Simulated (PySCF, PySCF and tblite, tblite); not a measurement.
**C₉H₁₂N+: a path driven as rotation about a bond, and NMR exchange**

Aim: the barrier and rate of rotation about a bond in C₉H₁₂N+ (`[CH2+]c1ccc(N(C)C)cc1`), and what it does to NMR lines.

Programs: PySCF 2.14.0 with density-fitted response routines of our own, and tblite 0.8.0. All values are computed, except where a source is named. Atoms count from 0 throughout.

### Step 1. The molecule as given

22 atoms, charge 1, multiplicity 1; geometry from: force field or distance geometry start.

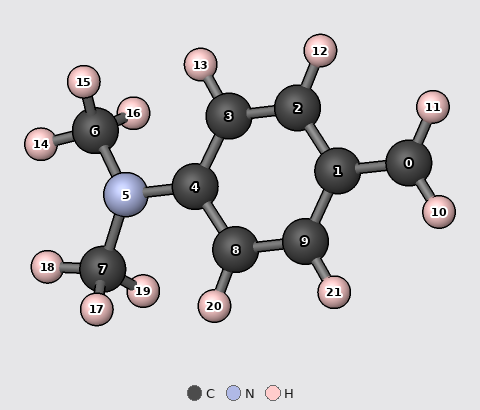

The starting geometry (carbon dark grey, nitrogen light blue, hydrogen pink), atoms numbered.

### Step 2. GFN2-xTB relaxation, start minimum

Job settings and geometry (Å):

```
{"job": {"xc": "GFN2-xTB", "basis": "xTB", "kind": "relax"}, "charge": 1, "multiplicity": 1}
C     -1.360100     3.853200    -1.714500
C     -0.981100     2.601700    -1.111200
C     -1.601600     2.133700     0.051100
C     -1.228100     0.928600     0.626900
C     -0.210600     0.110800     0.106700
N      0.175000    -1.092700     0.696000
C     -0.698600    -1.699900     1.690100
C      1.021500    -2.016600    -0.055600
C      0.427600     0.611600    -1.051000
C      0.042800     1.828400    -1.643400
H     -0.867100     4.206800    -2.605800
H     -2.165500     4.446400    -1.275200
H     -2.413200     2.715600     0.519400
H     -1.752000     0.628800     1.534700
H     -0.282500    -2.633300     2.074100
H     -0.821400    -1.054200     2.581200
H     -1.680800    -1.926700     1.268700
H      1.985400    -1.581700    -0.300400
H      1.235400    -2.920100     0.528200
H      0.520700    -2.336300    -0.976000
H      1.233600     0.080400    -1.519500
H      0.571900     2.163400    -2.538200
```

Run with:

```bash
OMP_NUM_THREADS=1 python ens_run.py task.json out
```

One launch serves the whole session.

What it wrote:

```text
step      E/eV     max force
  0    -757.67506    4.061
  1    -757.98234    1.516
  2    -758.03797    0.725
  3    -758.06916    0.598
  4    -758.11578    0.566
  5    -758.13615    0.328
  6    -758.15958    0.318
  7    -758.17673    0.292
  8    -758.18824    0.289
  9    -758.19287    0.128
 10    -758.19556    0.143
 11    -758.19796    0.143
 12    -758.20056    0.116
 13    -758.20268    0.126
 14    -758.20432    0.129
 15    -758.20582    0.092
 16    -758.20746    0.093
 17    -758.20904    0.080
 18    -758.21033    0.081
 19    -758.21134    0.071
 20    -758.21219    0.061
 21    -758.21291    0.068
 22    -758.21351    0.058
 23    -758.21414    0.070
 24    -758.21496    0.065
 25    -758.21599    0.077
 26    -758.21702    0.064
 27    -758.21784    0.058
 28    -758.21855    0.065
 29    -758.21932    0.073
 30    -758.22018    0.072
 31    -758.22103    0.054
 32    -758.22171    0.044
 33    -758.22222    0.041
 34    -758.22261    0.044
 35    -758.22297    0.047
 36    -758.22337    0.042
 37    -758.22381    0.046
 38    -758.22426    0.053
 39    -758.22476    0.060
 40    -758.22540    0.060
 41    -758.22626    0.069
 42    -758.22729    0.067
 43    -758.22826    0.063
 44    -758.22899    0.058
 45    -758.22953    0.061
 46    -758.23003    0.061
 47    -758.23050    0.042
 48    -758.23087    0.034
 49    -758.23117    0.038
 50    -758.23141    0.036
 51    -758.23158    0.028
 52    -758.23170    0.027
 53    -758.23179    0.021
 54    -758.23187    0.023
 55    -758.23193    0.022
 56    -758.23199    0.013
 57    -758.23202    0.014
 58    -758.23204    0.011
 59    -758.23205    0.012
 60    -758.23206    0.011
 61    -758.23207    0.007
 62    -758.23208    0.005
 63    -758.23209    0.004
 64    -758.23209    0.004
 65    -758.23209    0.003
 66    -758.17093    1.257
 67    -758.21343    0.862
 68    -758.22755    0.180
 69    -758.23058    0.127
 70    -758.23188    0.082
 71    -758.23234    0.061
 72    -758.23262    0.056
 73    -758.23295    0.051
 74    -758.23328    0.044
 75    -758.23355    0.049
 76    -758.23375    0.023
 77    -758.23387    0.025
 78    -758.23396    0.024
 79    -758.23402    0.018
 80    -758.23407    0.017
 81    -758.23411    0.015
 82    -758.23413    0.010
 83    -758.23415    0.008
 84    -758.23416    0.010
 85    -758.23417    0.008
 86    -758.23418    0.006
 87    -758.23418    0.005
 88    -758.23419    0.005
 89    -758.23419    0.004
 90    -758.23420    0.003
 91    -758.23420    0.004
 92    -758.23420    0.004
 93    -758.23421    0.005
 94    -758.23421    0.007
 95    -758.23422    0.007
 96    -758.23423    0.008
 97    -758.23425    0.012
 98    -758.23427    0.015
 99    -758.23431    0.017
100    -758.23437    0.018
101    -758.23443    0.020
102    -758.23448    0.019
103    -758.23453    0.016
104    -758.23458    0.015
105    -758.23463    0.014
106    -758.23467    0.014
107    -758.23470    0.014
108    -758.23474    0.015
109    -758.23477    0.014
110    -758.23482    0.015
111    -758.23488    0.019
112    -758.23495    0.019
113    -758.23500    0.018
114    -758.23504    0.014
115    -758.23507    0.013
116    -758.23509    0.019
117    -758.23512    0.016
118    -758.23515    0.010
119    -758.23518    0.008
120    -758.23519    0.010
121    -758.23521    0.011
122    -758.23523    0.009
123    -758.23524    0.007
124    -758.23525    0.007
125    -758.23527    0.007
126    -758.23528    0.007
127    -758.23528    0.005
128    -758.23529    0.004
129    -758.23530    0.005
130    -758.23530    0.005
131    -758.23531    0.005
132    -758.23531    0.004
133    -758.23532    0.004
134    -758.23532    0.004
135    -758.23533    0.004
136    -758.23533    0.004
137    -758.23533    0.004
138    -758.23534    0.005
139    -758.23534    0.005
140    -758.23535    0.005
141    -758.23535    0.005
142    -758.23536    0.005
143    -758.23536    0.005
144    -758.23537    0.006
145    -758.23537    0.006
146    -758.23538    0.006
147    -758.23539    0.005
148    -758.23539    0.004
149    -758.23539    0.004
150    -758.23539    0.004
151    -758.23540    0.004
152    -758.23540    0.004
153    -758.23540    0.003
154    -758.23540    0.002
```

Gain 0.560 eV; displacement 0.26 Å root mean square.

### Step 3. Relaxed scan, rotation

Job settings and geometry (Å):

```
{"job": {"xc": "GFN2-xTB", "basis": "xTB", "coordinate": [["t", [3, 4, 5, 6], 0.25], ["t", [3, 4, 5, 7], 0.25], ["t", [8, 4, 5, 6], 0.25], ["t", [8, 4, 5, 7], 0.25]], "kind": "drive"}, "charge": 1, "multiplicity": 1}
C     -1.289865     3.810743    -1.629372
C     -0.977568     2.602699    -1.104048
C     -1.608495     2.111355     0.093753
C     -1.301534     0.904048     0.615486
C     -0.312035     0.057527     0.011541
N     -0.001137    -1.118668     0.530367
C     -0.754636    -1.702596     1.616624
C      1.113636    -1.901320     0.047311
C      0.325727     0.542921    -1.179352
C      0.003577     1.741417    -1.712207
H     -0.814826     4.175331    -2.525037
H     -2.024212     4.451619    -1.170103
H     -2.338459     2.742139     0.577753
H     -1.785166     0.589056     1.524887
H     -0.574027    -2.774633     1.642924
H     -0.449320    -1.280231     2.577211
H     -1.823782    -1.545177     1.483107
H      1.972761    -1.269228    -0.171877
H      1.409084    -2.615123     0.812725
H      0.840906    -2.457796    -0.852893
H      1.050921    -0.074603    -1.682311
H      0.479208     2.076901    -2.621207
```

What it wrote:

```text
point  coordinate     E/eV
  0    -67.300     -758.18910
  1    -53.300     -758.03981
  2    -39.100     -757.79913
  3    -24.600     -757.47059
  4     -9.600     -757.10037
  5     11.800     -757.15834
  6     26.700     -757.52383
  7     41.100     -757.83627
  8     55.300     -758.07324
  9     69.300     -758.20162
 10     83.400     -758.22575
 11     97.900     -758.16945
```

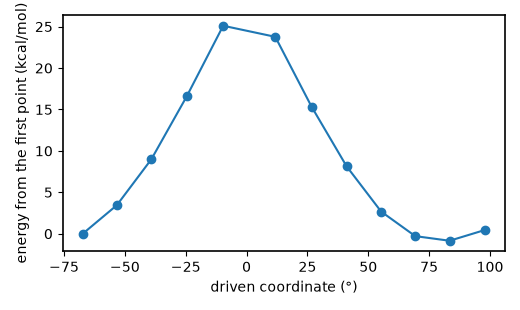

Energy along the scan.

### Step 4. Nudged elastic band, leg 1

The job, as its differences from that of step 3:

```diff
@@ -1,2 +1,2 @@
-{"job": {"xc": "GFN2-xTB", "basis": "xTB", "coordinate": [["t", [3, 4, 5, 6], 0.25], ["t", [3, 4, 5, 7], 0.25], ["t", [8, 4, 5, 6], 0.25], ["t", [8, 4, 5, 7], 0.25]], "kind": "drive"}, "charge": 1, "multiplicity": 1}
+{"job": {"xc": "GFN2-xTB", "basis": "xTB", "kind": "neb"}, "charge": 1, "multiplicity": 1}
 C     -1.289865     3.810743    -1.629372
```

What it wrote:

```text
image   E - E0 / eV
  0       0.0000
  1       0.1345
  2       0.6086
  3       1.4253
  4       0.5731
  5       0.1106
  6      -0.0000
```

The run did not converge, so its numbers are no properties of the molecule.

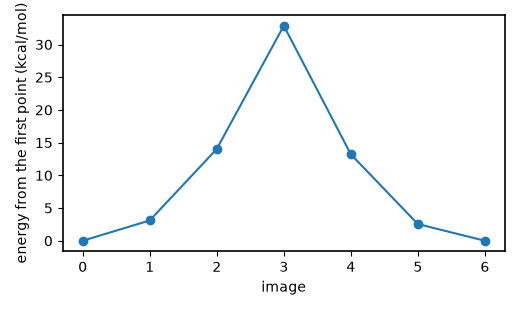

Energy along the band.

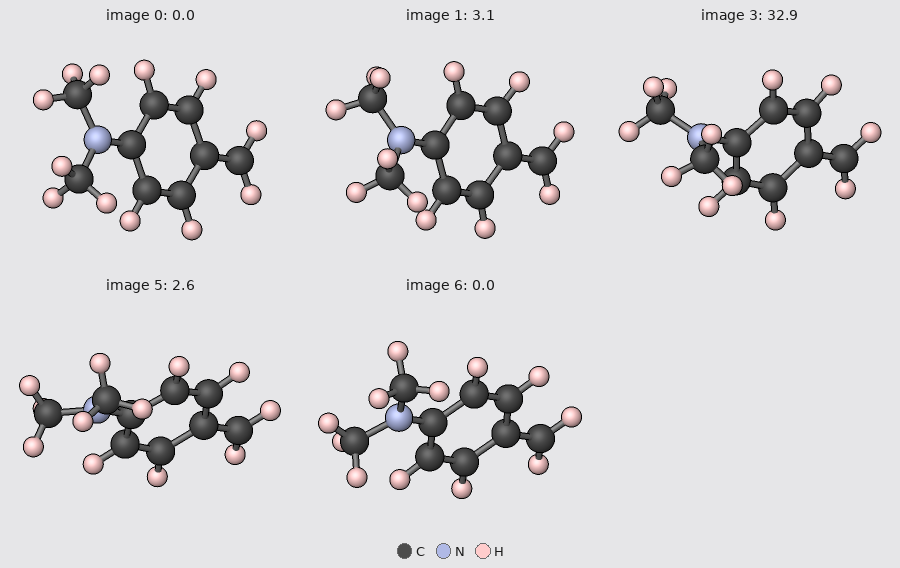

Images along the band, with energies in kcal/mol.

### Step 5. Saddle search, leg 1

Job settings and geometry (Å):

```
{"job": {"xc": "GFN2-xTB", "basis": "xTB", "kind": "saddle"}, "charge": 1, "multiplicity": 1}
C     -0.890508     3.393129    -1.492636
C     -0.570370     2.177469    -0.956961
C     -0.654082     1.940355     0.454132
C     -0.400360     0.705953     0.973546
C      0.086842    -0.329202     0.146941
N      0.408352    -1.559176     0.688178
C     -0.615857    -2.524233     0.963953
C      1.772922    -1.893072     0.975985
C      0.242597    -0.098913    -1.236791
C     -0.138099     1.089978    -1.784414
H     -0.811273     3.577990    -2.550925
H     -1.233031     4.206317    -0.874560
H     -0.882086     2.770291     1.104673
H     -0.501428     0.518056     2.031846
H     -0.579005    -3.315801     0.207386
H     -0.474205    -2.984080     1.944783
H     -1.597166    -2.052942     0.924809
H      2.443788    -1.179456     0.499703
H      1.932476    -1.852087     2.058922
H      2.016062    -2.901716     0.634454
H      0.604505    -0.904707    -1.857364
H     -0.160073     1.215845    -2.855659
```

What it wrote:

```text
step      E/eV     max force
  0    -757.10037   0.5711
  1    -757.10056   0.2952
  2    -757.05155   0.1639
  3    -756.99806   0.2829
  4    -757.04162   0.1374
  5    -757.02770   0.1296
  6    -757.00116   0.1483
  7    -756.96558   0.2079
  8    -756.94133   0.2783
  9    -756.92309   0.2285
 10    -756.89063   0.2370
 11    -756.86249   0.1951
 12    -756.83676   0.2699
 13    -756.80974   0.2555
 14    -756.80743   0.5438
 15    -756.80753   0.1658
 16    -756.80765   0.1191
 17    -756.82836   0.2385
 18    -756.81889   0.0869
 19    -756.83165   0.0654
 20    -756.84648   0.0683
 21    -756.85767   0.0634
 22    -756.86721   0.1361
 23    -756.86257   0.0453
 24    -756.86770   0.0532
 25    -756.87138   0.0702
 26    -756.87463   0.0533
 27    -756.87855   0.1194
 28    -756.87638   0.0304
 29    -756.87888   0.0450
 30    -756.88156   0.0524
 31    -756.88422   0.0382
 32    -756.88782   0.0736
 33    -756.88579   0.0274
 34    -756.88797   0.0331
 35    -756.89003   0.0410
 36    -756.89205   0.0310
 37    -756.89478   0.0484
 38    -756.89745   0.0605
 39    -756.89989   0.0807
 40    -756.90248   0.0770
 41    -756.90552   0.0697
 42    -756.90750   0.1763
 43    -756.90709   0.0359
 44    -756.90859   0.0633
 45    -756.90974   0.0776
 46    -756.91093   0.0381
 47    -756.91130   0.0444
 48    -756.91145   0.0072
 49    -756.91141   0.0354
 50    -756.91149   0.0033
lowest wavenumbers (cm-1): -675.9 75.3 127.5 135.2 168.6 171.1
```

Point group Cs; 1 imaginary mode, 676i cm⁻¹, carried by C8, C3, C6, C7. Steps downhill from it reached both ends.

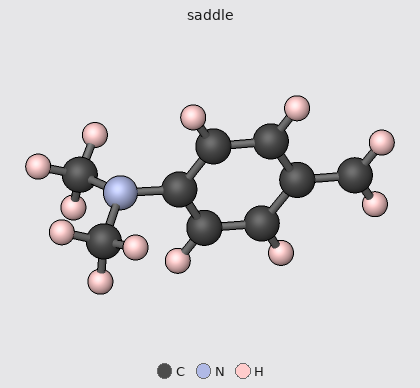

The saddle point.

### Step 6. Saddle search, other pyramid

Job settings and geometry (Å):

```
{"job": {"xc": "GFN2-xTB", "basis": "xTB", "kind": "saddle"}, "charge": 1, "multiplicity": 1}
C     -0.861002     3.382514    -1.481370
C     -0.561794     2.179048    -0.895996
C     -0.676865     1.996292     0.518610
C     -0.375766     0.791339     1.093069
C      0.051965    -0.288218     0.302784
N      0.349565    -1.506444     0.940000
C      1.553794    -1.533649     1.730463
C     -0.774941    -2.249759     1.448617
C      0.172690    -0.132559    -1.090438
C     -0.124196     1.064945    -1.680462
H     -0.776038     3.525714    -2.546543
H     -1.191022     4.224742    -0.894879
H     -1.005697     2.826709     1.124784
H     -0.460688     0.647745     2.159422
H      1.430580    -1.043615     2.704613
H      1.831912    -2.572283     1.904816
H      2.357087    -1.036586     1.189219
H     -1.163432    -1.837393     2.388393
H     -1.575653    -2.250611     0.711019
H     -0.459251    -3.275914     1.632077
H      0.502240    -0.968662    -1.689059
H     -0.032341     1.186916    -2.749253
```

What it wrote:

```text
step      E/eV     max force
  0    -756.89295   0.3389
  1    -756.91141   0.0272
  2    -756.91148   0.0054
  3    -756.91149   0.0024
lowest wavenumbers (cm-1): -675.0 75.5 130.2 138.5 169.6 171.2
```

Point group Cs; 1 imaginary mode, 675i cm⁻¹, carried by C3, C8, C6, C7. Steps downhill from it reached both ends.

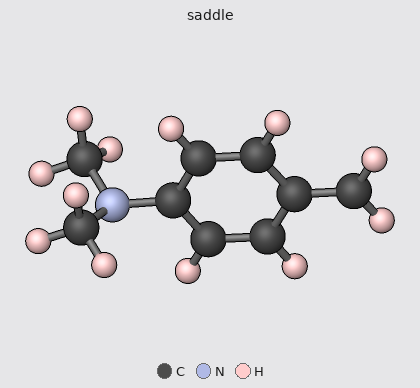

The saddle point.

### Step 7. Shieldings, start: PBE0/pcSseg-1 in chloroform

Job settings and geometry (Å):

```
{"job": {"kind": "nmr", "xc": "PBE0", "basis": "pcSseg-1", "solvent": "chloroform", "pop": false}, "charge": 1, "multiplicity": 1}
C     -1.289865     3.810743    -1.629372
C     -0.977568     2.602699    -1.104048
C     -1.608495     2.111355     0.093753
C     -1.301534     0.904048     0.615486
C     -0.312035     0.057527     0.011541
N     -0.001137    -1.118668     0.530367
C     -0.754636    -1.702596     1.616624
C      1.113636    -1.901320     0.047311
C      0.325727     0.542921    -1.179352
C      0.003577     1.741417    -1.712207
H     -0.814826     4.175331    -2.525037
H     -2.024212     4.451619    -1.170103
H     -2.338459     2.742139     0.577753
H     -1.785166     0.589056     1.524887
H     -0.574027    -2.774633     1.642924
H     -0.449320    -1.280231     2.577211
H     -1.823782    -1.545177     1.483107
H      1.972761    -1.269228    -0.171877
H      1.409084    -2.615123     0.812725
H      0.840906    -2.457796    -0.852893
H      1.050921    -0.074603    -1.682311
H      0.479208     2.076901    -2.621207
```

What it wrote:

```text
coarse grid: 18280 points
cycle   1  E = -404.0927669208  dE =  1.823e+00  |g| = 3.910e-01  |ddm| = 4.443e+00
cycle   2  E = -404.0325169793  dE =  6.025e-02  |g| = 6.437e-01  |ddm| = 9.258e-01
cycle   3  E = -404.1297900906  dE = -9.727e-02  |g| = 1.069e-01  |ddm| = 5.851e-01
cycle   4  E = -404.1321705221  dE = -2.380e-03  |g| = 5.186e-02  |ddm| = 1.305e-01
cycle   5  E = -404.1328550982  dE = -6.846e-04  |g| = 1.089e-02  |ddm| = 4.997e-02
cycle   6  E = -404.1328825075  dE = -2.741e-05  |g| = 3.921e-03  |ddm| = 1.139e-02
cycle   7  E = -404.1328862105  dE = -3.703e-06  |g| = 1.210e-03  |ddm| = 3.732e-03
final grid: 176328 points
cycle   8  E = -404.1909185796  dE = -5.351e-05  |g| = 8.378e-03  |ddm| = 5.295e-02
cycle   9  E = -404.1909194716  dE = -8.920e-07  |g| = 8.384e-03  |ddm| = 1.431e-02
cycle  10  E = -404.1909363242  dE = -1.685e-05  |g| = 1.642e-03  |ddm| = 6.943e-03
cycle  11  E = -404.1909369405  dE = -6.164e-07  |g| = 2.793e-04  |ddm| = 1.391e-03
cycle  12  E = -404.1909369524  dE = -1.187e-08  |g| = 1.219e-04  |ddm| = 2.321e-04
cycle  13  E = -404.1909369554  dE = -3.009e-09  |g| = 5.132e-05  |ddm| = 1.431e-04
cycle  14  E = -404.1909369561  dE = -6.776e-10  |g| = 1.261e-05  |ddm| = 5.482e-05
converged SCF energy = -404.1909369561

GIAO shielding tensors (ppm)
atom      isotropic    diamagn.    paramagn.     s11        s22        s33       span
  0 C       15.282     244.074    -228.792    -87.777    -19.313    152.936    240.713
  1 C       43.987     262.796    -218.809    -60.010     11.700    180.270    240.280
  2 C       32.643     250.505    -217.862    -77.690     16.724    158.896    236.586
  3 C       62.409     256.758    -194.349    -36.258     54.664    168.822    205.080
  4 C       20.471     255.910    -235.439    -49.444    -32.699    143.555    192.999
  5 N      100.988     334.591    -233.603      2.570    105.469    194.925    192.355
  6 C      143.065     246.251    -103.187    118.467    128.110    182.617     64.150
  7 C      143.048     248.029    -104.981    118.420    128.106    182.617     64.197
  8 C       62.396     257.327    -194.931    -36.287     54.678    168.797    205.084
  9 C       32.653     251.329    -218.677    -77.705     16.725    158.938    236.644
 10 H       23.885      27.047      -3.162     20.149     23.408     28.097      7.949
 11 H       23.883      26.728      -2.845     20.146     23.405     28.099      7.953
 12 H       23.520      31.941      -8.421     20.950     22.350     27.260      6.310
 13 H       24.347      32.833      -8.485     20.108     23.151     29.783      9.675
 14 H       28.113      28.618      -0.505     23.198     27.722     33.418     10.220
 15 H       27.752      29.132      -1.380     24.107     25.089     34.059      9.952
 16 H       27.960      29.559      -1.599     23.219     27.160     33.502     10.283
 17 H       27.957      31.044      -3.087     23.203     27.180     33.489     10.286
 18 H       28.114      29.617      -1.503     23.201     27.717     33.424     10.223
 19 H       27.749      29.584      -1.835     24.117     25.071     34.060      9.943
 20 H       24.350      33.814      -9.464     20.117     23.155     29.779      9.662
 21 H       23.517      32.760      -9.243     20.947     22.349     27.254      6.308
```

Run time: 38 s. Hardware: 1 thread of Arm Neoverse V2, shared host; peak memory 1.2 GiB.

In short: HOMO -8.17 eV, LUMO -4.19 eV.

### Step 8. Shieldings, saddle of leg 1: PBE0/pcSseg-1 in chloroform

Job settings and geometry (Å):

```
{"job": {"kind": "nmr", "xc": "PBE0", "basis": "pcSseg-1", "solvent": "chloroform", "pop": false}, "charge": 1, "multiplicity": 1}
C     -0.861002     3.382514    -1.481370
C     -0.561794     2.179048    -0.895996
C     -0.676865     1.996292     0.518610
C     -0.375766     0.791339     1.093069
C      0.051965    -0.288218     0.302784
N      0.349565    -1.506444     0.940000
C     -0.585379    -2.581562     0.726129
C      1.743283    -1.865152     1.007818
C      0.172690    -0.132559    -1.090438
C     -0.124196     1.064945    -1.680462
H     -0.776038     3.525714    -2.546543
H     -1.191022     4.224742    -0.894879
H     -1.005697     2.826709     1.124784
H     -0.460688     0.647745     2.159422
H     -0.466044    -3.055717    -0.256327
H     -0.424574    -3.339663     1.491592
H     -1.602655    -2.202687     0.809196
H      2.126020    -2.253963     0.055721
H      2.331246    -0.993412     1.289881
H      1.867052    -2.637927     1.765322
H      0.502240    -0.968662    -1.689059
H     -0.032341     1.186916    -2.749253
```

What it wrote:

```text
coarse grid: 18280 points
cycle   1  E = -404.0519368029  dE =  1.750e+00  |g| = 3.350e-01  |ddm| = 4.445e+00
cycle   2  E = -404.0519283433  dE =  8.460e-06  |g| = 3.508e-01  |ddm| = 7.176e-01
cycle   3  E = -404.0809883197  dE = -2.906e-02  |g| = 5.070e-02  |ddm| = 3.226e-01
cycle   4  E = -404.0813881211  dE = -3.998e-04  |g| = 3.011e-02  |ddm| = 6.571e-02
cycle   5  E = -404.0816083794  dE = -2.203e-04  |g| = 8.356e-03  |ddm| = 2.961e-02
cycle   6  E = -404.0816254989  dE = -1.712e-05  |g| = 2.558e-03  |ddm| = 1.077e-02
cycle   7  E = -404.0816270407  dE = -1.542e-06  |g| = 7.602e-04  |ddm| = 2.810e-03
final grid: 176328 points
cycle   8  E = -404.1399980320  dE = -5.408e-05  |g| = 8.530e-03  |ddm| = 5.876e-02
cycle   9  E = -404.1399969404  dE =  1.092e-06  |g| = 8.851e-03  |ddm| = 2.053e-02
cycle  10  E = -404.1400167789  dE = -1.984e-05  |g| = 1.937e-03  |ddm| = 1.120e-02
cycle  11  E = -404.1400177912  dE = -1.012e-06  |g| = 3.035e-04  |ddm| = 2.079e-03
cycle  12  E = -404.1400178122  dE = -2.102e-08  |g| = 1.375e-04  |ddm| = 4.401e-04
cycle  13  E = -404.1400178167  dE = -4.467e-09  |g| = 2.800e-05  |ddm| = 1.803e-04
cycle  14  E = -404.1400178169  dE = -1.894e-10  |g| = 9.529e-06  |ddm| = 4.272e-05
converged SCF energy = -404.1400178169

GIAO shielding tensors (ppm)
atom      isotropic    diamagn.    paramagn.     s11        s22        s33       span
  0 C      -24.164     245.166    -269.330   -136.112    -87.869    151.490    287.602
  1 C       39.477     263.588    -224.111    -57.376     -8.479    184.287    241.663
  2 C       19.240     253.219    -233.979   -106.093      3.048    160.764    266.856
  3 C       40.774     248.146    -207.372    -54.387     23.065    153.644    208.031
  4 C      -33.882     258.926    -292.808   -180.429    -57.077    135.860    316.289
  5 N      180.716     330.418    -149.702    117.620    173.206    251.322    133.702
  6 C      140.142     246.181    -106.039    100.799    130.776    188.849     88.050
  7 C      140.145     246.169    -106.024    100.825    130.778    188.832     88.007
  8 C       45.313     251.703    -206.389    -63.698     21.810    177.827    241.525
  9 C       28.385     253.656    -225.270    -87.515     11.354    161.317    248.833
 10 H       21.995      26.682      -4.687     16.615     22.269     27.100     10.486
 11 H       22.104      26.493      -4.389     16.881     22.300     27.132     10.251
 12 H       22.282      31.905      -9.623     20.084     20.185     26.578      6.493
 13 H       23.667      32.275      -8.608     20.465     21.504     29.033      8.568
 14 H       28.850      29.864      -1.013     24.252     27.509     34.790     10.538
 15 H       28.215      28.702      -0.487     24.341     26.201     34.103      9.762
 16 H       28.889      30.108      -1.220     24.560     26.670     35.435     10.874
 17 H       28.855      29.869      -1.014     24.251     27.516     34.797     10.546
 18 H       28.890      30.106      -1.216     24.551     26.676     35.442     10.891
 19 H       28.215      28.703      -0.488     24.354     26.199     34.093      9.738
 20 H       23.301      32.898      -9.597     19.879     20.004     30.021     10.142
 21 H       22.748      32.446      -9.698     20.024     21.169     27.051      7.027
```

Wall time 38 s (1 thread of Arm Neoverse V2, shared host); peak memory 1.2 GiB.

This run: HOMO -7.19 eV, LUMO -5.35 eV.

[end of part 1 of 2]
